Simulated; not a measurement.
# BiS4: what a guessed cell relaxes into

Where does this trial cell of BiS4 go when cell and atoms are let free?

Method: DFT PBE, scalar-relativistic, plane waves, PAW.

2 further runs of the same task are left out: 1 that didn't finish, 1 set aside as unsound or not needed.

### 1 The starting structure

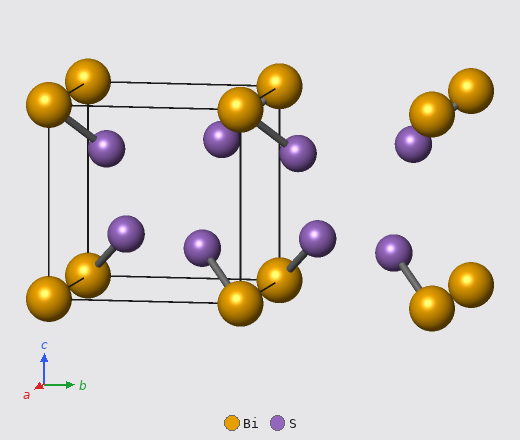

Start, viewed slightly off an axis; bismuth amber, sulfur purple. 1×2×1 cells are drawn. Atoms on the faces are drawn again on the opposite ones.

Coordinates:

```cif
data_structure
_symmetry_space_group_name_H-M 'P-43m'
_symmetry_Int_Tables_number 215
_cell_length_a 5.1549
_cell_length_b 5.1549
_cell_length_c 5.1549
_cell_angle_alpha 90.000
_cell_angle_beta 90.000
_cell_angle_gamma 90.000
_cell_volume 136.98
loop_
_atom_site_label
_atom_site_type_symbol
_atom_site_symmetry_multiplicity
_atom_site_Wyckoff_symbol
_atom_site_fract_x
_atom_site_fract_y
_atom_site_fract_z
_atom_site_occupancy
Bi1 Bi 1 a 0.00000 0.00000 0.00000 1
S1 S 4 e 0.25000 0.25000 0.25000 1
```

The cell is invented: species swapped into a database cell of SnI4 (P-43m, No. 215), with Bi on the Sn sites and S on the I sites. The dimensions are guesses.

### 2 A first look at the guess

input.yaml reads:

```yaml
crystal:
  lattice:
    - [5.15485274, 0.0, 0.0]
    - [0.0, 5.15485274, 0.0]
    - [0.0, 0.0, 5.15485274]
  atoms:
    - { symbol: Bi, position: [0.0, 0.0, 0.0] }
    - { symbol: S, position: [0.25, 0.25, 0.25] }
    - { symbol: S, position: [0.75, 0.75, 0.25] }
    - { symbol: S, position: [0.25, 0.75, 0.75] }
    - { symbol: S, position: [0.75, 0.25, 0.75] }
basis:
  ecutwfc: 420
kpoints:
  mp_grid: { grid: [4, 4, 4] }
hamiltonian:
  xc: pbe
scf:
  occupations: { method: gaussian, width: 0.1 }
  lower_state_search: "off"
output:
  forces: true
  stress: true
  eigenvalues: true
```

The run is started by

```bash
$ dft run input.yaml --threads 1 --pin off --max-ram 2560MiB --backend cpu --events-out ev --progress --plain --runs-dir out
```

Standard output, cut to the lines that bear on the results:

```text
Warning: RAYON_NUM_THREADS=1 ignored (pool sized by the plan → 1); use --threads N
[...]
Pseudopotentials: kind: paw
Pseudopotential: Bi, paw, valence charge 15, recommended cutoff 420 eV (normal), Bi.paw
Pseudopotential: S, paw, valence charge 6, recommended cutoff 420 eV (normal), S.paw
Functional definition: PBE
[...]
Crystal: 5 atoms, lattice volume = 136.977 Å³
Basis set: ecut = 420 eV, 2721 PW (Γ), exchange–correlation on 72×72×72 points (8 copies of the dense FFT grid, shifted against one another)
Bands: 25, of which v1, the nominal top of the filled ones, is band 20 counted from 1 (19 counted from 0)
Symmetry: 24 space group operations
Space group: P-43m (ITA 215), of the structure as read, at distance tolerance 5.2e-5 Å
[...]
SCF converged after 8 iterations
Free energy (F): -15998.433749 eV
[...]
E sigma→0 (E₀):  -15998.406203 eV
Entropy (-TS):   -0.055092 eV (-11.018 meV/atom)
Fermi energy:    3.866813 eV
[...]
--- Forces (eV/Å), atoms counted from 1 ---
  atom   1  Bi    -0.00000000     0.00000000    -0.00000000
  atom   2  S      2.63992543     2.63992543     2.63992543
  atom   3  S     -2.63992543    -2.63992543     2.63992543
  atom   4  S      2.63992543    -2.63992543    -2.63992543
  atom   5  S     -2.63992543     2.63992543    -2.63992543
[...]
--- Stress (GPa, compression-positive) ---
       13.159843      -0.000000      -0.000000
       -0.000000      13.159843       0.000000
       -0.000000       0.000000      13.159843
  P = ⅓ Tr σ = 13.1598 GPa (131.598 kbar)
--- Band table (eV; the first three rows and the last of 10) ---
[... band rows left out ...]
[...]
```

Wall time 3.4 s (1 thread of Arm Neoverse V1, shared host); peak memory 0.31 GiB.

From the probe: pressure 13.2 GPa, largest force 4.57 eV/Å, gap on this mesh none (metal). A guess like this is first relaxed loosely on the coarse mesh.

### 3 Coarse relaxation

Changes to input.yaml since step 2:

```diff
@@ -24 +24,6 @@
   eigenvalues: true
+relax:
+  adjacent_minimum: "off"
+  f_tol: 0.04
+  max_steps: 70
+  cell: { stress_tol: 0.4 }
```

The run is started by

```bash
$ dft run input.yaml --threads 1 --pin off --max-ram 2560MiB --backend cpu --events-out ev --progress --plain --runs-dir out
```

Standard output:

```text
Warning: RAYON_NUM_THREADS=1 ignored (pool sized by the plan → 1); use --threads N
Engine: dft, aarch64-unknown-linux-gnu
[... 4 set-up lines as earlier in the session ...]
  parameter kappa = 0.804
  parameter beta = 0.06672455060314922
  exchange = pbe_x(kappa = kappa, mu = beta*pi^2/3)
  correlation = pbe_c(beta = beta)
Crystal: 5 atoms, lattice volume = 136.977 Å³
Basis set: ecut = 420 eV, 2721 PW (Γ), exchange–correlation on 72×72×72 points (8 copies of the dense FFT grid, shifted against one another)
Bands: 25, of which v1, the nominal top of the filled ones, is band 20 counted from 1 (19 counted from 0)
[... 2 set-up lines as earlier in the session ...]
k-points: 10 of 64 (time reversal used)
Non-local potential: Bi, projectors of the file, l = 0: 2, l = 1: 2, l = 2: 2, l = 3: 2
Non-local potential: S, projectors of the file, l = 0: 2, l = 1: 2, l = 2: 2
PAW form: soft (Blöchl's): semilocal exchange-correlation on the pseudo side does not see the compensation charge
PAW one-centre angular grid: Bi, 590 points (default); XC on 64 Gauss nodes
PAW one-centre angular grid: S, 110 points (default); XC on 64 Gauss nodes
Initial density: superposition of atomic densities (neutral atoms: chi_scale 0, normalization atom), corrected by the library's trained network
Initial wavefunctions: pseudopotential atomic-orbital guess
Functional: x = pbe(κ = 0.804, μ = 0.2195149727645171), c = pbe(β = 0.06672455060314922)
SCF iter   1: F=—  HF=-15998.436787 eV  |F-HF|=—  |Δ(HF+E_count)|=         —  Δρ=4.24e-3  dr2=2.73e-2  ethr=1.77e-3  ⟨swp⟩=6.7  Hψ=1266  notcnv=0
preconditioner: auto → Kerker (q_TF=auto, 2.213 Å⁻¹)  [metal: Δε(μ)=0.060 eV  Ē_g=8.939 eV  σ=0.100 eV  W_gap=0.32  n_scr=26 (ndim 8)  ℏωp=17.1 eV  f_vac=0.002  D(μ)=10.92/eV (n_scr^D=122)]
SCF iter   2: F=—  HF=-15998.434664 eV  |F-HF|=—  |Δ(HF+E_count)|=   2.12e-3  Δρ=2.34e-3  dr2=9.12e-3  ethr=7.00e-5  ⟨swp⟩=2.3  Hψ=394  notcnv=0
SCF iter   3: F=—  HF=-15998.433233 eV  |F-HF|=—  |Δ(HF+E_count)|=   1.43e-3  Δρ=4.35e-4  dr2=7.30e-4  ethr=2.34e-5  ⟨swp⟩=2.8  Hψ=424  notcnv=0
SCF iter   4: F=—  HF=-15998.433207 eV  |F-HF|=—  |Δ(HF+E_count)|=   2.63e-5  Δρ=2.05e-4  dr2=1.03e-4  ethr=1.87e-6  ⟨swp⟩=2.5  Hψ=405  notcnv=0
SCF iter   5: F=—  HF=-15998.433228 eV  |F-HF|=—  |Δ(HF+E_count)|=   2.14e-5  Δρ=4.18e-5  dr2=4.02e-6  ethr=2.65e-7  ⟨swp⟩=2.3  Hψ=378  notcnv=0
SCF iter   6: F=—  HF=-15998.433748 eV  |F-HF|=—  |Δ(HF+E_count)|=   5.20e-4  Δρ=1.72e-5  dr2=1.05e-6  ethr=1.03e-8  ⟨swp⟩=2.2  Hψ=404  notcnv=0
SCF iter   7: F=—  HF=-15998.433749 eV  |F-HF|=—  |Δ(HF+E_count)|=   3.37e-7  Δρ=4.95e-6  dr2=1.13e-7  ethr=2.70e-9  ⟨swp⟩=2.8  Hψ=471  notcnv=0
SCF iter   8: F=-15998.433749 eV  HF=-15998.433749 eV  |F-HF|=1.54e-9  |Δ(HF+E_count)|=   3.05e-8  Δρ=1.37e-6  dr2=6.20e-9  ethr=2.56e-10  ⟨swp⟩=6.5  Hψ=1031  notcnv=0
SCF 1 converged in 8 iterations: F = -15998.433749 eV  dr2 = 6.20e-9
relax step   1: F+E_penalty+E_count = -15998.43374865 eV  Δ(F+E_penalty+E_count) = +0.000e0 eV  max|allowed force component| = 2.640e0 eV/Å  Δτ_max = 0.0000 Å  P = +13.160 GPa  Ω = 136.977 Å³  (8 SCF iters, dr2 threshold 1.00e-7 eV, accepted)
Crystal: 5 atoms, lattice volume = 139.581 Å³
Basis set: ecut = 420 eV, 2777 PW (Γ), exchange–correlation on 72×72×72 points (8 copies of the dense FFT grid, shifted against one another)
Initial density: handed on by an earlier stage of this run
Initial wavefunctions: those handed on with the density
iter 1 solved again at ethr=3.14e-4 eV; its pass at ethr=3.10e-3 eV (dr2=1.22e-1 eV) is discarded
SCF iter   1: F=—  HF=-16000.373657 eV  |F-HF|=—  |Δ(HF+E_count)|=         —  Δρ=9.22e-3  dr2=1.22e-1  ethr=3.14e-4  ⟨swp⟩=1.0  Hψ=1469  notcnv=0
preconditioner: auto → Kerker (q_TF=auto, 2.206 Å⁻¹)  [metal: Δε(μ)=0.036 eV  Ē_g=7.937 eV  σ=0.100 eV  W_gap=0.20  n_scr=26 (ndim 8)  ℏωp=16.9 eV  f_vac=0.000  D(μ)=8.98/eV (n_scr^D=80)]
SCF iter   2: F=—  HF=-16000.349782 eV  |F-HF|=—  |Δ(HF+E_count)|=   2.39e-2  Δρ=5.14e-3  dr2=4.15e-2  ethr=3.13e-4  ⟨swp⟩=1.0  Hψ=250  notcnv=0
SCF iter   3: F=—  HF=-16000.341177 eV  |F-HF|=—  |Δ(HF+E_count)|=   8.60e-3  Δρ=8.61e-4  dr2=1.34e-3  ethr=1.06e-4  ⟨swp⟩=2.1  Hψ=348  notcnv=0
SCF iter   4: F=—  HF=-16000.341521 eV  |F-HF|=—  |Δ(HF+E_count)|=   3.44e-4  Δρ=2.28e-4  dr2=1.87e-4  ethr=3.43e-6  ⟨swp⟩=2.2  Hψ=357  notcnv=0
SCF iter   5: F=—  HF=-16000.341668 eV  |F-HF|=—  |Δ(HF+E_count)|=   1.46e-4  Δρ=8.07e-5  dr2=9.33e-6  ethr=4.79e-7  ⟨swp⟩=2.0  Hψ=345  notcnv=0
SCF iter   6: F=—  HF=-16000.341680 eV  |F-HF|=—  |Δ(HF+E_count)|=   1.26e-5  Δρ=1.87e-5  dr2=7.21e-7  ethr=2.39e-8  ⟨swp⟩=2.1  Hψ=439  notcnv=0
SCF iter   7: F=-16000.341681 eV  HF=-16000.341681 eV  |F-HF|=9.09e-8  |Δ(HF+E_count)|=   5.24e-7  Δρ=6.04e-6  dr2=7.61e-8  ethr=1.28e-9  ⟨swp⟩=6.5  Hψ=1111  notcnv=0
SCF 2 converged in 7 iterations: F = -16000.341681 eV  dr2 = 7.61e-8
relax step   2: F+E_penalty+E_count = -16000.34168092 eV  Δ(F+E_penalty+E_count) = -1.908e0 eV  max|allowed force component| = 4.908e-1 eV/Å  Δτ_max = 0.1947 Å  P = -0.268 GPa  Ω = 139.581 Å³  energy of the carried Pulay correction = -3.299e-4 eV  (7 SCF iters, dr2 threshold 5.00e-7 eV, accepted)
Crystal: 5 atoms, lattice volume = 120.347 Å³
Basis set: ecut = 420 eV, 2373 PW (Γ), exchange–correlation on 72×72×72 points (8 copies of the dense FFT grid, shifted against one another)
iter 1 solved again at ethr=7.33e-5 eV; its pass at ethr=3.10e-3 eV (dr2=2.86e-2 eV) is discarded
SCF iter   1: F=—  HF=-16000.839004 eV  |F-HF|=—  |Δ(HF+E_count)|=         —  Δρ=6.77e-3  dr2=2.63e-2  ethr=7.33e-5  ⟨swp⟩=2.5  Hψ=1506  notcnv=0
preconditioner: auto → Resta (q_TF=auto, 2.261 Å⁻¹)  ε∞=6.0  [insulator: Δε(μ)=0.116 eV  Ē_g=8.158 eV  σ=0.100 eV  W_gap=0.51  n_scr=26 (ndim 8)  ℏωp=18.2 eV  f_vac=0.000  D(μ)=4.84/eV (n_scr^D=32)  ε∞_Penn≈6.0]
SCF iter   2: F=—  HF=-16000.837541 eV  |F-HF|=—  |Δ(HF+E_count)|=   1.46e-3  Δρ=3.80e-3  dr2=8.25e-3  ethr=6.73e-5  ⟨swp⟩=1.0  Hψ=250  notcnv=0
SCF iter   3: F=—  HF=-16000.837931 eV  |F-HF|=—  |Δ(HF+E_count)|=   3.90e-4  Δρ=3.39e-4  dr2=1.57e-4  ethr=2.12e-5  ⟨swp⟩=2.0  Hψ=437  notcnv=0
SCF iter   4: F=—  HF=-16000.837636 eV  |F-HF|=—  |Δ(HF+E_count)|=   2.94e-4  Δρ=1.08e-4  dr2=1.50e-5  ethr=4.03e-7  ⟨swp⟩=2.1  Hψ=446  notcnv=0
iter 5 did not close the SCF: its close was put off for the readings that it lacked (scf_convergence_deferred on its scf_iter line)
SCF iter   5: F=-16000.837649 eV  HF=-16000.837648 eV  |F-HF|=2.97e-7  |Δ(HF+E_count)|=   1.19e-5  Δρ=1.47e-5  dr2=2.77e-7  ethr=3.85e-8  ⟨swp⟩=2.0  Hψ=358  notcnv=0
SCF iter   6: F=-16000.837649 eV  HF=-16000.837649 eV  |F-HF|=2.45e-8  |Δ(HF+E_count)|=   3.40e-7  Δρ=4.16e-6  dr2=2.54e-8  ethr=7.09e-10  ⟨swp⟩=3.6  Hψ=1057  notcnv=0
SCF 3 converged in 6 iterations: F = -16000.837649 eV  dr2 = 2.54e-8
relax step   3: F+E_penalty+E_count = -16000.83764873 eV  Δ(F+E_penalty+E_count) = -4.960e-1 eV  max|allowed force component| = 5.365e-1 eV/Å  Δτ_max = 0.1521 Å  P = +1.588 GPa  Ω = 120.347 Å³  energy of the carried Pulay correction = +2.266e-3 eV  (6 SCF iters, dr2 threshold 5.00e-7 eV, accepted)
[... 11 lines left out ...]
relax step   4: F+E_penalty+E_count = -16000.82285665 eV  Δ(F+E_penalty+E_count) = +1.479e-2 eV  max|allowed force component| = 1.377e-1 eV/Å  Δτ_max = 0.1949 Å  P = +8.144 GPa  Ω = 104.814 Å³  energy of the carried Pulay correction = +4.665e-3 eV  (6 SCF iters, dr2 threshold 5.00e-7 eV, rejected (line search))
[... 13 lines left out ...]
relax step   5: F+E_penalty+E_count = -16001.06931151 eV  Δ(F+E_penalty+E_count) = -2.317e-1 eV  max|allowed force component| = 2.439e-1 eV/Å  Δτ_max = 0.0946 Å  P = +0.495 GPa  Ω = 118.025 Å³  energy of the carried Pulay correction = +2.605e-3 eV  (8 SCF iters, accepted)
[... 12 lines left out ...]
relax step   6: F+E_penalty+E_count = -16001.11910640 eV  Δ(F+E_penalty+E_count) = -4.979e-2 eV  max|allowed force component| = 2.533e-2 eV/Å  Δτ_max = 0.0838 Å  P = +1.234 GPa  Ω = 115.352 Å³  energy of the carried Pulay correction = +3.005e-3 eV  (6 SCF iters, dr2 threshold 5.00e-7 eV, accepted)
[... 11 lines left out ...]
relax step   7: F+E_penalty+E_count = -16001.12796028 eV  Δ(F+E_penalty+E_count) = -8.854e-3 eV  max|allowed force component| = 2.655e-3 eV/Å  Δτ_max = 0.0072 Å  P = -0.350 GPa  Ω = 118.721 Å³  energy of the carried Pulay correction = +2.503e-3 eV  (6 SCF iters, dr2 threshold 5.00e-7 eV, accepted)
Initial wavefunctions: pseudopotential atomic-orbital guess (no wavefunctions were taken with the density)
iter 1 solved again at ethr=6.41e-7 eV; its pass at ethr=3.10e-3 eV (dr2=2.50e-4 eV) is discarded
SCF iter   1: F=—  HF=-16001.126130 eV  |F-HF|=—  |Δ(HF+E_count)|=         —  Δρ=1.11e-4  dr2=2.55e-6  ethr=6.41e-7  ⟨swp⟩=3.0  Hψ=1854  notcnv=0
preconditioner: auto → Resta (q_TF=auto, 2.266 Å⁻¹)  ε∞=6.3  [insulator: Δε(μ)=0.120 eV  Ē_g=8.006 eV  σ=0.100 eV  W_gap=0.57  n_scr=26 (ndim 8)  ℏωp=18.4 eV  f_vac=0.000  D(μ)=3.55/eV (n_scr^D=26)  ε∞_Penn≈6.3]
SCF iter   2: F=—  HF=-16001.126471 eV  |F-HF|=—  |Δ(HF+E_count)|=   3.41e-4  Δρ=5.72e-5  dr2=6.16e-7  ethr=6.55e-9  ⟨swp⟩=2.1  Hψ=395  notcnv=0
SCF iter   3: F=—  HF=-16001.126472 eV  |F-HF|=—  |Δ(HF+E_count)|=   8.64e-7  Δρ=5.36e-6  dr2=9.19e-9  ethr=1.58e-9  ⟨swp⟩=2.5  Hψ=422  notcnv=0
iter 4 did not close the SCF: its close was put off for the readings that it lacked (scf_convergence_deferred on its scf_iter line)
SCF iter   4: F=-16001.126472 eV  HF=-16001.126472 eV  |F-HF|=5.33e-10  |Δ(HF+E_count)|=   8.99e-9  Δρ=6.62e-7  dr2=8.56e-10  ethr=2.36e-11  ⟨swp⟩=2.9  Hψ=452  notcnv=0
iter 5 did not close the SCF: its close was put off for the readings that it lacked (scf_convergence_deferred on its scf_iter line)
SCF iter   5: F=-16001.126472 eV  HF=-16001.126472 eV  |F-HF|=1.09e-11  |Δ(HF+E_count)|=  7.64e-11  Δρ=1.38e-7  dr2=2.99e-11  ethr=2.20e-12  ⟨swp⟩=2.3  Hψ=361  notcnv=0
SCF iter   6: F=-16001.126472 eV  HF=-16001.126472 eV  |F-HF|=5.46e-12  |Δ(HF+E_count)|=    0.00e0  Δρ=3.04e-8  dr2=1.69e-12  ethr=1.00e-12  ⟨swp⟩=2.1  Hψ=662  notcnv=0
SCF 8 converged in 6 iterations: F = -16001.126472 eV  dr2 = 1.69e-12
relax step   8: F+E_penalty+E_count = -16001.12647190 eV  Δ(F+E_penalty+E_count) = +1.488e-3 eV  max|allowed force component| = 2.783e-3 eV/Å  Δτ_max = 0.0000 Å  P = -0.360 GPa  Ω = 118.721 Å³  stress off target by 3.60e-1 GPa  SCF on the basis re-selected at this cell (its energy is not comparable with the rows above)  (6 SCF iters)
basis re-selected at this cell: Δ(F+E_penalty+E_count) = +1.488e-3 eV, ΔP = -0.010 GPa vs the last step (what re-selecting the basis moved, of the pressure what is left beyond the Pulay correction that the steps carried, after the strain that the cell walked since its last selection, with what the two solves' SCF thresholds leave and, on support functions, any second-order correction that the steps lacked; it is no measure of the basis error at this ecutwfc). This SCF's stress stands 3.60e-1 GPa from its target on what of the cell is left free (relax.cell.stress_tol is 4.00e-1 GPa) and its largest allowed force component is 2.78e-3 eV/Å (relax.f_tol is 4.00e-2 eV/Å): within both
SCF converged after 6 iterations
Free energy (F): -16001.126472 eV
Harris-Foulkes:  -16001.126472 eV  (|F-HF|=5.46e-12)
Internal energy: -16001.108721 eV  (E = F + TS)
E sigma→0 (E₀):  -16001.117596 eV
Entropy (-TS):   -0.017751 eV (-3.550 meV/atom)
Fermi energy:    6.347037 eV
--- Per-component energies (eV) ---
  E_band       = -147.111062
  E_kinetic    = 716.253552
  E_local      = -2131.556685  (includes V_loc(G=0)·N_el)
  E_nonlocal   = 678.689025
  E_hartree    = 690.657847
  E_xc         = -532.825605
  E_vxc        = -484.846720  (∫ρ·V_xc dr)
  E_paw        = -13064.625722  (= ΣΔE_a)
  E_vpaw       = -306.965452  (= ΣTr[D̂ρ^β])
  E_aug_tail   = -0.000444  (compensation charges beyond the density's cutoff)
  E_ewald      = -2357.700690
  E_smearing   = -0.017751  (= −TS)
  E_closure    = 0.000000  (closes the sum)
  Σ components = -16001.126472   (vs F -16001.126472, Δ=0.00e0)
--- Forces (eV/Å), atoms counted from 1 ---
  atom   1  Bi     0.00000000     0.00000000     0.00000000
  atom   2  S      0.00278302     0.00278302     0.00278302
  atom   3  S     -0.00278302    -0.00278302     0.00278302
  atom   4  S      0.00278302    -0.00278302    -0.00278302
  atom   5  S     -0.00278302     0.00278302    -0.00278302
  max |Σ_I F_I| component: 7.59e-17 eV/Å
--- Stress (GPa, compression-positive) ---
       -0.359873      -0.000000       0.000000
       -0.000000      -0.359873       0.000000
        0.000000       0.000000      -0.359873
  P = ⅓ Tr σ = -0.3599 GPa (-3.599 kbar)
--- Band table (eV; the first three rows and the last of 10) ---
  k-point 0: bands = ["-16.5377", "-16.5377", "-16.5377", "-16.4905", "-16.4905", "-8.4138", "-5.1248", "-5.1248", "-5.1248", "-4.1799", "2.6599", "2.6599", "3.1514", "3.1514", "3.1514", "3.4121", "5.9216", "5.9216", "5.9216", "6.2453", "6.2453", "6.2453", "9.3543", "9.3543", "9.3543"]
  k-point 1: bands = ["-16.5384", "-16.5384", "-16.5377", "-16.4904", "-16.4889", "-8.1659", "-6.0802", "-5.0957", "-5.0957", "-3.2701", "1.5228", "2.8379", "2.9450", "2.9450", "3.0191", "4.3695", "5.4377", "5.5918", "5.5918", "6.5584", "6.5584", "6.7839", "9.0387", "9.8472", "9.8472"]
  k-point 2: bands = ["-16.5392", "-16.5392", "-16.5378", "-16.4904", "-16.4874", "-7.7009", "-6.9159", "-5.0660", "-5.0660", "-2.5948", "0.5880", "2.7321", "2.7321", "3.0769", "3.5965", "4.1791", "4.9388", "5.7612", "5.7612", "6.2608", "6.2608", "7.5617", "8.8196", "10.6703", "10.6703"]
  k-point 9: bands = ["-16.5407", "-16.5407", "-16.5407", "-16.4856", "-16.4856", "-7.5220", "-5.4848", "-5.4848", "-5.4848", "-4.4264", "1.2005", "1.2005", "1.2005", "3.8172", "5.4830", "5.4830", "5.9590", "5.9590", "5.9590", "6.9329", "6.9329", "6.9329", "9.5116", "9.5116", "9.5116"]
--- Relaxed structure (7 steps of the walk, 6 accepted, 1 SCFs on fresh bases) ---
  F+E_penalty+E_count = -16001.12647190 eV   max|allowed force component| = 2.783e-3 eV/Å   (the final SCF, on the basis selected at the relaxed cell)
  cell:  # Å, volume = 118.7209 Å³
    - [4.914836044643211, 4.558034201716458e-33, -2.8246879783605343e-33]
    - [6.612359475729509e-33, 4.914836044643211, -1.07210007503482e-32]
    - [-2.5678996410730527e-33, -1.0977793731563983e-32, 4.914836044643211]
  atoms:
    - { symbol: Bi, position: [-2.1537434348224584e-18, -3.4998330815864975e-18, 8.076537880584225e-19] }
    - { symbol: S, position: [0.3080093665742923, 0.3080093665742923, 0.30800936657429223] }
    - { symbol: S, position: [0.691990633425708, 0.6919906334257079, 0.3080093665742923] }
    - { symbol: S, position: [0.30800936657429223, 0.691990633425708, 0.691990633425708] }
    - { symbol: S, position: [0.691990633425708, 0.3080093665742923, 0.6919906334257079] }
```

It took 29 s on 1 thread of Arm Neoverse V1, shared host; peak memory 0.34 GiB.

Relaxation path:

| step | E - E(step 1) (eV/cell) | largest force component (eV/Å) | pressure (GPa) | volume (Å³) |
| --- | --- | --- | --- | --- |
| 1 | 0.0000 | 2.6399 | 13.16 | 136.98 |
| 2 | -1.9079 | 0.4908 | -0.27 | 139.58 |
| 3 | -2.4039 | 0.5365 | 1.59 | 120.35 |
| 4 | -2.3891 | 0.1377 | 8.14 | 104.81 |
| 5 | -2.6356 | 0.2439 | 0.49 | 118.03 |
| 6 | -2.6854 | 0.0253 | 1.23 | 115.35 |
| 7 | -2.6942 | 0.0027 | -0.35 | 118.72 |
| 8 | -2.6927 | 0.0028 | -0.36 | 118.72 |

Step 1 is the start. Step 8 repeats the geometry before it on a plane-wave basis chosen anew for that cell, so its energy need not be comparable with the rows above. Step 4 was tried and not accepted.

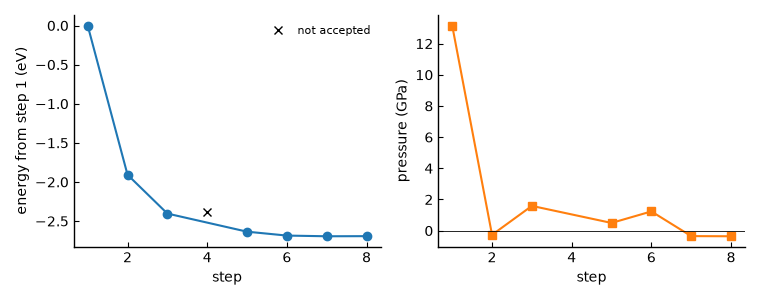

Energy and pressure along the relaxation.

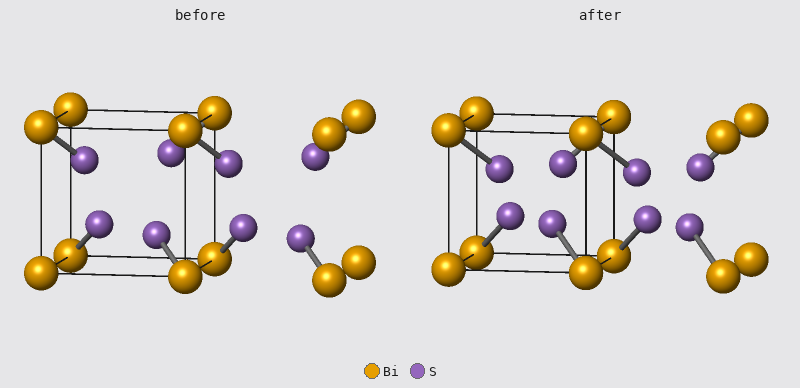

Before and after, at one scale.

|  | before | after | change |
| --- | --- | --- | --- |
| a (Å) | 5.155 | 4.915 | -4.7 % |
| b (Å) | 5.155 | 4.915 | -4.7 % |
| c (Å) | 5.155 | 4.915 | -4.7 % |
| volume (Å³/atom) | 27.40 | 23.74 | -13.3 % |
| shortest distance (Å) | 2.232 | 2.622 | +17.5 % |
| space group (0.01 Å) | P-43m | P-43m | same |

Forces and stress were held to the start's 24 operations: a distortion of lower symmetry was not tested.

(Continued in part 2 of 4.)
